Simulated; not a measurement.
Run report: TiSiNH6OF3, molecular dynamics (part 1 of 3)

System: TiSiNH6OF3.
Method: RKS PBE/def2-SVP.

It belongs to a series of runs on one base structure; here: dynamics from the highest image of the converged band. Figures and captions count atoms from 1; the log counts them from 0 in places.

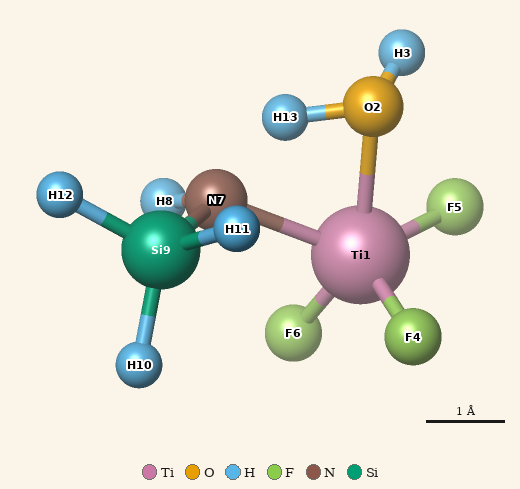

**Figure 1.** The structure as given in the input (ball-and-stick view, seen at a tilt; atoms are numbered from 1 in the order of the input). Sticks mark near contacts. Bond lengths as drawn: F–Ti 1.75 to 1.77 Å, H–N 1.03 Å, H–O 0.98 to 1.14 Å, H–Si 1.50 to 1.51 Å, N–Si 1.78 Å, N–Ti 2.10 Å and O–Ti 2.10 Å.

### Input
```yaml
crystal:
  periodic: [false, false, false]
  atoms:
    - { symbol: Ti, position_ang: [0.229097, -0.424087, -0.109075] }
    - { symbol: O, position_ang: [0.189829, 0.48334, 1.779462] }
    - { symbol: H, position_ang: [-0.692939, 0.743722, 2.103933] }
    - { symbol: F, position_ang: [1.513959, 0.416977, -0.940044] }
    - { symbol: F, position_ang: [-1.346271, 0.359673, -0.302587] }
    - { symbol: F, position_ang: [-0.149696, -1.871998, -1.036233] }
    - { symbol: "N", position_ang: [1.096392, -1.650677, 1.361487] }
    - { symbol: H, position_ang: [0.609648, -2.559615, 1.367262] }
    - { symbol: Si, position_ang: [2.861513, -1.84356, 1.468403] }
    - { symbol: H, position_ang: [3.459278, -2.453115, 0.227136] }
    - { symbol: H, position_ang: [3.447364, -0.479008, 1.684615] }
    - { symbol: H, position_ang: [3.201938, -2.733716, 2.635356] }
    - { symbol: H, position_ang: [0.552889, -0.561537, 2.044485] }
basis:
  gaussian: { orbitals: def2-SVP }
hamiltonian:
  xc: pbe
md:
  timestep: 0.5
  n_steps: 200
  ensemble: nve
  temperature: 300.0
  initial_velocities: maxwell_boltzmann
  seed: 5819
```

Run as:
```bash
dft run input.yaml --threads 4 --pin off --max-ram 5120MiB --backend cpu --events-out ev --progress --plain --runs-dir out
```

### Output
```
Engine: dft, aarch64-unknown-linux-gnu
Functional definition: PBE
  parameter kappa = 0.804
  parameter beta = 0.06672455060314922
  exchange = pbe_x(kappa = kappa, mu = beta*pi^2/3)
  correlation = pbe_c(beta = beta)
1683 factors; their error is unknown
mean field evaluation 1: about -42732.8376 eV, gradient 9.6e1 eV
mean field evaluation 2: about -42276.0002 eV, gradient 4.5e2 eV
mean field evaluation 4: about -42742.1781 eV, gradient 6.4e1 eV
mean field evaluation 8: about -42749.7322 eV, gradient 7.2e-1 eV
mean field evaluation 16: about -42749.6511 eV, gradient 1.7e-2 eV
mean field -42749.65112590 eV, -1571.0207021224 hartree, gradient 2.2e-5 eV, S^2 0.000000; 0 other end points of the search recorded, 0 dependent functions left out
the calculation of the forces begins
reference -42749.65122277 eV, -1571.0207056825 hartree; 42, 42 occupied and 107, 107 virtual orbitals, 1683 factors
md step     0: t =     0.00 fs  T =   300.0 K  F+E_penalty+E_count = -42749.65112590 eV  E_kin = 0.426558 eV  conserved = -42749.22456790 eV  (34 SCF iters)
these checks for a lower state are left out or cut short: starts, cluster_reference, orbital_swaps, neighbouring_geometries, increment
1683 factors; their error is unknown
mean field -42749.64509273 eV, -1571.0204804078 hartree, gradient 1.8e-5 eV, S^2 0.000000; 0 other end points of the search recorded, 0 dependent functions left out
the calculation of the forces begins
reference -42749.64518957 eV, -1571.0204839664 hartree; 42, 42 occupied and 107, 107 virtual orbitals, 1683 factors
md step     1: t =     0.50 fs  T =   295.8 K  F+E_penalty+E_count = -42749.64509273 eV  E_kin = 0.420625 eV  conserved = -42749.22446819 eV  (34 SCF iters)
[... from here on the SCF iterations and repeated set-up lines of each step are left out, up to the last step ...]
md step     2: t =     1.00 fs  T =   284.7 K  F+E_penalty+E_count = -42749.62901460 eV  E_kin = 0.404751 eV  conserved = -42749.22426336 eV  (34 SCF iters)
md step     3: t =     1.50 fs  T =   268.7 K  F+E_penalty+E_count = -42749.60602615 eV  E_kin = 0.382008 eV  conserved = -42749.22401827 eV  (33 SCF iters)
md step     4: t =     2.00 fs  T =   250.5 K  F+E_penalty+E_count = -42749.57994487 eV  E_kin = 0.356152 eV  conserved = -42749.22379270 eV  (34 SCF iters)
md step     5: t =     2.50 fs  T =   232.6 K  F+E_penalty+E_count = -42749.55432464 eV  E_kin = 0.330695 eV  conserved = -42749.22362917 eV  (34 SCF iters)
md step     6: t =     3.00 fs  T =   216.8 K  F+E_penalty+E_count = -42749.53176131 eV  E_kin = 0.308211 eV  conserved = -42749.22355018 eV  (34 SCF iters)
md step     7: t =     3.50 fs  T =   203.9 K  F+E_penalty+E_count = -42749.51351720 eV  E_kin = 0.289959 eV  conserved = -42749.22355857 eV  (35 SCF iters)
md step     8: t =     4.00 fs  T =   194.0 K  F+E_penalty+E_count = -42749.49947833 eV  E_kin = 0.275842 eV  conserved = -42749.22363653 eV  (35 SCF iters)
md step     9: t =     4.50 fs  T =   186.2 K  F+E_penalty+E_count = -42749.48844619 eV  E_kin = 0.264699 eV  conserved = -42749.22374766 eV  (35 SCF iters)
md step    10: t =     5.00 fs  T =   179.3 K  F+E_penalty+E_count = -42749.47872706 eV  E_kin = 0.254884 eV  conserved = -42749.22384296 eV  (35 SCF iters)
md step    11: t =     5.50 fs  T =   172.3 K  F+E_penalty+E_count = -42749.46889919 eV  E_kin = 0.245022 eV  conserved = -42749.22387751 eV  (34 SCF iters)
md step    12: t =     6.00 fs  T =   165.0 K  F+E_penalty+E_count = -42749.45849353 eV  E_kin = 0.234659 eV  conserved = -42749.22383438 eV  (35 SCF iters)
md step    13: t =     6.50 fs  T =   157.9 K  F+E_penalty+E_count = -42749.44822567 eV  E_kin = 0.224481 eV  conserved = -42749.22374427 eV  (35 SCF iters)
md step    14: t =     7.00 fs  T =   151.8 K  F+E_penalty+E_count = -42749.43951320 eV  E_kin = 0.215838 eV  conserved = -42749.22367541 eV  (35 SCF iters)
md step    15: t =     7.50 fs  T =   147.5 K  F+E_penalty+E_count = -42749.43342678 eV  E_kin = 0.209731 eV  conserved = -42749.22369542 eV  (35 SCF iters)
md step    16: t =     8.00 fs  T =   144.8 K  F+E_penalty+E_count = -42749.42969211 eV  E_kin = 0.205876 eV  conserved = -42749.22381580 eV  (34 SCF iters)
md step    17: t =     8.50 fs  T =   142.4 K  F+E_penalty+E_count = -42749.42651143 eV  E_kin = 0.202531 eV  conserved = -42749.22398073 eV  (35 SCF iters)
md step    18: t =     9.00 fs  T =   138.8 K  F+E_penalty+E_count = -42749.42142471 eV  E_kin = 0.197330 eV  conserved = -42749.22409483 eV  (35 SCF iters)
md step    19: t =     9.50 fs  T =   132.7 K  F+E_penalty+E_count = -42749.41272651 eV  E_kin = 0.188640 eV  conserved = -42749.22408672 eV  (35 SCF iters)
md step    20: t =    10.00 fs  T =   124.2 K  F+E_penalty+E_count = -42749.40056281 eV  E_kin = 0.176619 eV  conserved = -42749.22394366 eV  (35 SCF iters)
md step    21: t =    10.50 fs  T =   114.9 K  F+E_penalty+E_count = -42749.38714848 eV  E_kin = 0.163437 eV  conserved = -42749.22371104 eV  (35 SCF iters)
md step    22: t =    11.00 fs  T =   107.3 K  F+E_penalty+E_count = -42749.37608894 eV  E_kin = 0.152622 eV  conserved = -42749.22346674 eV  (35 SCF iters)
md step    23: t =    11.50 fs  T =   104.0 K  F+E_penalty+E_count = -42749.37118751 eV  E_kin = 0.147899 eV  conserved = -42749.22328868 eV  (35 SCF iters)
md step    24: t =    12.00 fs  T =   106.9 K  F+E_penalty+E_count = -42749.37522604 eV  E_kin = 0.151995 eV  conserved = -42749.22323146 eV  (35 SCF iters)
md step    25: t =    12.50 fs  T =   116.6 K  F+E_penalty+E_count = -42749.38909841 eV  E_kin = 0.165785 eV  conserved = -42749.22331389 eV  (35 SCF iters)
md step    26: t =    13.00 fs  T =   132.2 K  F+E_penalty+E_count = -42749.41150123 eV  E_kin = 0.187983 eV  conserved = -42749.22351791 eV  (34 SCF iters)
md step    27: t =    13.50 fs  T =   151.5 K  F+E_penalty+E_count = -42749.43920776 eV  E_kin = 0.215412 eV  conserved = -42749.22379564 eV  (35 SCF iters)
md step    28: t =    14.00 fs  T =   171.4 K  F+E_penalty+E_count = -42749.46782149 eV  E_kin = 0.243741 eV  conserved = -42749.22408087 eV  (36 SCF iters)
md step    29: t =    14.50 fs  T =   188.9 K  F+E_penalty+E_count = -42749.49283059 eV  E_kin = 0.268529 eV  conserved = -42749.22430203 eV  (35 SCF iters)
md step    30: t =    15.00 fs  T =   201.4 K  F+E_penalty+E_count = -42749.51074324 eV  E_kin = 0.286344 eV  conserved = -42749.22439888 eV  (35 SCF iters)
md step    31: t =    15.50 fs  T =   208.0 K  F+E_penalty+E_count = -42749.52002492 eV  E_kin = 0.295682 eV  conserved = -42749.22434292 eV  (35 SCF iters)
md step    32: t =    16.00 fs  T =   209.1 K  F+E_penalty+E_count = -42749.52150790 eV  E_kin = 0.297345 eV  conserved = -42749.22416248 eV  (34 SCF iters)
md step    33: t =    16.50 fs  T =   206.8 K  F+E_penalty+E_count = -42749.51796471 eV  E_kin = 0.294031 eV  conserved = -42749.22393421 eV  (35 SCF iters)
md step    34: t =    17.00 fs  T =   203.3 K  F+E_penalty+E_count = -42749.51289314 eV  E_kin = 0.289135 eV  conserved = -42749.22375801 eV  (35 SCF iters)
md step    35: t =    17.50 fs  T =   200.7 K  F+E_penalty+E_count = -42749.50899882 eV  E_kin = 0.285300 eV  conserved = -42749.22369851 eV  (35 SCF iters)
md step    36: t =    18.00 fs  T =   199.4 K  F+E_penalty+E_count = -42749.50721566 eV  E_kin = 0.283467 eV  conserved = -42749.22374816 eV  (34 SCF iters)
md step    37: t =    18.50 fs  T =   199.0 K  F+E_penalty+E_count = -42749.50680585 eV  E_kin = 0.282966 eV  conserved = -42749.22383975 eV  (35 SCF iters)
md step    38: t =    19.00 fs  T =   198.7 K  F+E_penalty+E_count = -42749.50635320 eV  E_kin = 0.282455 eV  conserved = -42749.22389850 eV  (35 SCF iters)
md step    39: t =    19.50 fs  T =   197.6 K  F+E_penalty+E_count = -42749.50489813 eV  E_kin = 0.281011 eV  conserved = -42749.22388715 eV  (35 SCF iters)
md step    40: t =    20.00 fs  T =   196.0 K  F+E_penalty+E_count = -42749.50253161 eV  E_kin = 0.278714 eV  conserved = -42749.22381714 eV  (35 SCF iters)
md step    41: t =    20.50 fs  T =   194.5 K  F+E_penalty+E_count = -42749.50025603 eV  E_kin = 0.276526 eV  conserved = -42749.22373018 eV  (36 SCF iters)
md step    42: t =    21.00 fs  T =   193.9 K  F+E_penalty+E_count = -42749.49936540 eV  E_kin = 0.275693 eV  conserved = -42749.22367271 eV  (35 SCF iters)
md step    43: t =    21.50 fs  T =   194.9 K  F+E_penalty+E_count = -42749.50073162 eV  E_kin = 0.277056 eV  conserved = -42749.22367592 eV  (37 SCF iters)
md step    44: t =    22.00 fs  T =   197.3 K  F+E_penalty+E_count = -42749.50429417 eV  E_kin = 0.280542 eV  conserved = -42749.22375210 eV  (35 SCF iters)
md step    45: t =    22.50 fs  T =   200.4 K  F+E_penalty+E_count = -42749.50886766 eV  E_kin = 0.284977 eV  conserved = -42749.22389060 eV  (35 SCF iters)
md step    46: t =    23.00 fs  T =   202.7 K  F+E_penalty+E_count = -42749.51229603 eV  E_kin = 0.288232 eV  conserved = -42749.22406412 eV  (36 SCF iters)
md step    47: t =    23.50 fs  T =   202.3 K  F+E_penalty+E_count = -42749.51190404 eV  E_kin = 0.287677 eV  conserved = -42749.22422719 eV  (36 SCF iters)
md step    48: t =    24.00 fs  T =   197.5 K  F+E_penalty+E_count = -42749.50521284 eV  E_kin = 0.280886 eV  conserved = -42749.22432648 eV  (35 SCF iters)
md step    49: t =    24.50 fs  T =   187.4 K  F+E_penalty+E_count = -42749.49080353 eV  E_kin = 0.266495 eV  conserved = -42749.22430825 eV  (35 SCF iters)
md step    50: t =    25.00 fs  T =   172.3 K  F+E_penalty+E_count = -42749.46913781 eV  E_kin = 0.244996 eV  conserved = -42749.22414224 eV  (36 SCF iters)
md step    51: t =    25.50 fs  T =   154.1 K  F+E_penalty+E_count = -42749.44297662 eV  E_kin = 0.219127 eV  conserved = -42749.22384999 eV  (36 SCF iters)
md step    52: t =    26.00 fs  T =   136.1 K  F+E_penalty+E_count = -42749.41699430 eV  E_kin = 0.193478 eV  conserved = -42749.22351629 eV  (35 SCF iters)
md step    53: t =    26.50 fs  T =   121.8 K  F+E_penalty+E_count = -42749.39643465 eV  E_kin = 0.173169 eV  conserved = -42749.22326519 eV  (35 SCF iters)
md step    54: t =    27.00 fs  T =   113.9 K  F+E_penalty+E_count = -42749.38520690 eV  E_kin = 0.162008 eV  conserved = -42749.22319916 eV  (35 SCF iters)
md step    55: t =    27.50 fs  T =   113.2 K  F+E_penalty+E_count = -42749.38434362 eV  E_kin = 0.161006 eV  conserved = -42749.22333797 eV  (34 SCF iters)
md step    56: t =    28.00 fs  T =   118.2 K  F+E_penalty+E_count = -42749.39170091 eV  E_kin = 0.168091 eV  conserved = -42749.22360959 eV  (34 SCF iters)
md step    57: t =    28.50 fs  T =   126.0 K  F+E_penalty+E_count = -42749.40304217 eV  E_kin = 0.179145 eV  conserved = -42749.22389710 eV  (35 SCF iters)
md step    58: t =    29.00 fs  T =   133.4 K  F+E_penalty+E_count = -42749.41382149 eV  E_kin = 0.189720 eV  conserved = -42749.22410148 eV  (35 SCF iters)
md step    59: t =    29.50 fs  T =   138.2 K  F+E_penalty+E_count = -42749.42073005 eV  E_kin = 0.196553 eV  conserved = -42749.22417684 eV  (35 SCF iters)
md step    60: t =    30.00 fs  T =   139.5 K  F+E_penalty+E_count = -42749.42244700 eV  E_kin = 0.198317 eV  conserved = -42749.22413045 eV  (35 SCF iters)
md step    61: t =    30.50 fs  T =   137.5 K  F+E_penalty+E_count = -42749.41956551 eV  E_kin = 0.195563 eV  conserved = -42749.22400223 eV  (35 SCF iters)
md step    62: t =    31.00 fs  T =   133.7 K  F+E_penalty+E_count = -42749.41397879 eV  E_kin = 0.190131 eV  conserved = -42749.22384750 eV  (35 SCF iters)
md step    63: t =    31.50 fs  T =   129.6 K  F+E_penalty+E_count = -42749.40803376 eV  E_kin = 0.184319 eV  conserved = -42749.22371515 eV  (35 SCF iters)
md step    64: t =    32.00 fs  T =   126.7 K  F+E_penalty+E_count = -42749.40373004 eV  E_kin = 0.180086 eV  conserved = -42749.22364431 eV  (36 SCF iters)
md step    65: t =    32.50 fs  T =   125.5 K  F+E_penalty+E_count = -42749.40212377 eV  E_kin = 0.178474 eV  conserved = -42749.22364934 eV  (35 SCF iters)
md step    66: t =    33.00 fs  T =   126.2 K  F+E_penalty+E_count = -42749.40310140 eV  E_kin = 0.179383 eV  conserved = -42749.22371855 eV  (37 SCF iters)
md step    67: t =    33.50 fs  T =   127.8 K  F+E_penalty+E_count = -42749.40558253 eV  E_kin = 0.181770 eV  conserved = -42749.22381298 eV  (37 SCF iters)
md step    68: t =    34.00 fs  T =   129.6 K  F+E_penalty+E_count = -42749.40812924 eV  E_kin = 0.184250 eV  conserved = -42749.22387927 eV  (37 SCF iters)
md step    69: t =    34.50 fs  T =   130.7 K  F+E_penalty+E_count = -42749.40977156 eV  E_kin = 0.185901 eV  conserved = -42749.22387073 eV  (37 SCF iters)
md step    70: t =    35.00 fs  T =   131.5 K  F+E_penalty+E_count = -42749.41071405 eV  E_kin = 0.186940 eV  conserved = -42749.22377367 eV  (37 SCF iters)
md step    71: t =    35.50 fs  T =   132.8 K  F+E_penalty+E_count = -42749.41251513 eV  E_kin = 0.188890 eV  conserved = -42749.22362517 eV  (37 SCF iters)
md step    72: t =    36.00 fs  T =   136.4 K  F+E_penalty+E_count = -42749.41747800 eV  E_kin = 0.193971 eV  conserved = -42749.22350726 eV  (35 SCF iters)
md step    73: t =    36.50 fs  T =   143.4 K  F+E_penalty+E_count = -42749.42740019 eV  E_kin = 0.203898 eV  conserved = -42749.22350177 eV  (35 SCF iters)
md step    74: t =    37.00 fs  T =   153.8 K  F+E_penalty+E_count = -42749.44234342 eV  E_kin = 0.218706 eV  conserved = -42749.22363725 eV  (36 SCF iters)
md step    75: t =    37.50 fs  T =   166.2 K  F+E_penalty+E_count = -42749.46020806 eV  E_kin = 0.236340 eV  conserved = -42749.22386828 eV  (35 SCF iters)
md step    76: t =    38.00 fs  T =   178.2 K  F+E_penalty+E_count = -42749.47742198 eV  E_kin = 0.253318 eV  conserved = -42749.22410410 eV  (36 SCF iters)
md step    77: t =    38.50 fs  T =   187.1 K  F+E_penalty+E_count = -42749.49032255 eV  E_kin = 0.266062 eV  conserved = -42749.22426099 eV  (35 SCF iters)
md step    78: t =    39.00 fs  T =   191.4 K  F+E_penalty+E_count = -42749.49645389 eV  E_kin = 0.272157 eV  conserved = -42749.22429733 eV  (35 SCF iters)
md step    79: t =    39.50 fs  T =   190.6 K  F+E_penalty+E_count = -42749.49523501 eV  E_kin = 0.271016 eV  conserved = -42749.22421898 eV  (35 SCF iters)
md step    80: t =    40.00 fs  T =   185.6 K  F+E_penalty+E_count = -42749.48791750 eV  E_kin = 0.263859 eV  conserved = -42749.22405842 eV  (35 SCF iters)
md step    81: t =    40.50 fs  T =   178.1 K  F+E_penalty+E_count = -42749.47708206 eV  E_kin = 0.253223 eV  conserved = -42749.22385931 eV  (35 SCF iters)
md step    82: t =    41.00 fs  T =   170.4 K  F+E_penalty+E_count = -42749.46593583 eV  E_kin = 0.242269 eV  conserved = -42749.22366659 eV  (35 SCF iters)
md step    83: t =    41.50 fs  T =   164.6 K  F+E_penalty+E_count = -42749.45758034 eV  E_kin = 0.234059 eV  conserved = -42749.22352164 eV  (35 SCF iters)
md step    84: t =    42.00 fs  T =   162.4 K  F+E_penalty+E_count = -42749.45434000 eV  E_kin = 0.230882 eV  conserved = -42749.22345844 eV  (35 SCF iters)
md step    85: t =    42.50 fs  T =   164.4 K  F+E_penalty+E_count = -42749.45723465 eV  E_kin = 0.233740 eV  conserved = -42749.22349446 eV  (35 SCF iters)
md step    86: t =    43.00 fs  T =   170.3 K  F+E_penalty+E_count = -42749.46572720 eV  E_kin = 0.242107 eV  conserved = -42749.22362017 eV  (35 SCF iters)
md step    87: t =    43.50 fs  T =   178.7 K  F+E_penalty+E_count = -42749.47788787 eV  E_kin = 0.254091 eV  conserved = -42749.22379685 eV  (35 SCF iters)
md step    88: t =    44.00 fs  T =   187.8 K  F+E_penalty+E_count = -42749.49101646 eV  E_kin = 0.267053 eV  conserved = -42749.22396341 eV  (35 SCF iters)
md step    89: t =    44.50 fs  T =   195.9 K  F+E_penalty+E_count = -42749.50257768 eV  E_kin = 0.278516 eV  conserved = -42749.22406186 eV  (34 SCF iters)
md step    90: t =    45.00 fs  T =   201.8 K  F+E_penalty+E_count = -42749.51106419 eV  E_kin = 0.286994 eV  conserved = -42749.22407044 eV  (35 SCF iters)
md step    91: t =    45.50 fs  T =   205.6 K  F+E_penalty+E_count = -42749.51631186 eV  E_kin = 0.292293 eV  conserved = -42749.22401859 eV  (36 SCF iters)
md step    92: t =    46.00 fs  T =   207.5 K  F+E_penalty+E_count = -42749.51903827 eV  E_kin = 0.295068 eV  conserved = -42749.22397035 eV  (35 SCF iters)
md step    93: t =    46.50 fs  T =   208.1 K  F+E_penalty+E_count = -42749.51988543 eV  E_kin = 0.295908 eV  conserved = -42749.22397779 eV  (35 SCF iters)
md step    94: t =    47.00 fs  T =   207.2 K  F+E_penalty+E_count = -42749.51866949 eV  E_kin = 0.294631 eV  conserved = -42749.22403805 eV  (35 SCF iters)
md step    95: t =    47.50 fs  T =   204.2 K  F+E_penalty+E_count = -42749.51442681 eV  E_kin = 0.290329 eV  conserved = -42749.22409760 eV  (34 SCF iters)
md step    96: t =    48.00 fs  T =   198.4 K  F+E_penalty+E_count = -42749.50620360 eV  E_kin = 0.282107 eV  conserved = -42749.22409658 eV  (35 SCF iters)
md step    97: t =    48.50 fs  T =   189.9 K  F+E_penalty+E_count = -42749.49397067 eV  E_kin = 0.269963 eV  conserved = -42749.22400781 eV  (35 SCF iters)
md step    98: t =    49.00 fs  T =   179.5 K  F+E_penalty+E_count = -42749.47904754 eV  E_kin = 0.255197 eV  conserved = -42749.22385064 eV  (35 SCF iters)
md step    99: t =    49.50 fs  T =   168.9 K  F+E_penalty+E_count = -42749.46383064 eV  E_kin = 0.240157 eV  conserved = -42749.22367368 eV  (34 SCF iters)
md step   100: t =    50.00 fs  T =   160.0 K  F+E_penalty+E_count = -42749.45105519 eV  E_kin = 0.227525 eV  conserved = -42749.22353010 eV  (35 SCF iters)
md step   101: t =    50.50 fs  T =   154.4 K  F+E_penalty+E_count = -42749.44296593 eV  E_kin = 0.219507 eV  conserved = -42749.22345858 eV  (35 SCF iters)
md step   102: t =    51.00 fs  T =   152.8 K  F+E_penalty+E_count = -42749.44069653 eV  E_kin = 0.217221 eV  conserved = -42749.22347556 eV  (34 SCF iters)
md step   103: t =    51.50 fs  T =   155.0 K  F+E_penalty+E_count = -42749.44399797 eV  E_kin = 0.220423 eV  conserved = -42749.22357452 eV  (35 SCF iters)
md step   104: t =    52.00 fs  T =   160.1 K  F+E_penalty+E_count = -42749.45133262 eV  E_kin = 0.227601 eV  conserved = -42749.22373157 eV  (35 SCF iters)
```

Timing: the PBE/def2-SVP dynamics run behind this (13 atoms in its input) took 6.6 min (wall time) on 4 threads of Arm Neoverse V2, with a peak memory of 0.24 GiB. The host was shared, so the time is rough. The program was a development build.
